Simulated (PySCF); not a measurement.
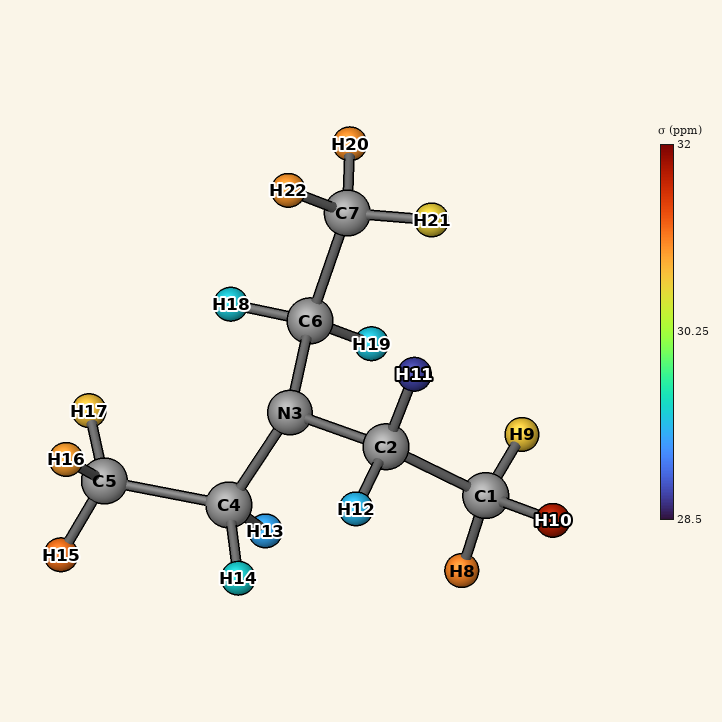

Atoms are coloured by their isotropic NMR shieldings (H only, the others grey). The computed structure is the end point of a PBE0-D3(BJ)/def2-SVP optimisation. No frequency run is at hand to confirm it as a minimum. Method: GIAO PBE0/6-31G* NMR shielding, non-relativistic, gas phase (PySCF 2.14.0).

> Which H atom is the most shielded (lowest chemical shift)?

H10 (31.70 ppm).

> Which H atom is the least shielded (highest chemical shift)?

H11 (28.74 ppm).

> How wide is the range of H shifts?

2.96 ppm.

List the isotropic NMR shieldings of the H atoms.

```tsv
atom	σ (ppm)
H8	31.09
H9	30.74
H10	31.70
H11	28.74
H12	29.36
H13	29.29
H14	29.52
H15	31.17
H16	30.96
H17	30.78
H18	29.47
H19	29.46
H20	31.03
H21	30.68
H22	31.01
```

The PBE0/6-31G* NMR shielding run behind this (22 atoms in its input) took 15 s of wall time on one thread (processor not recorded).
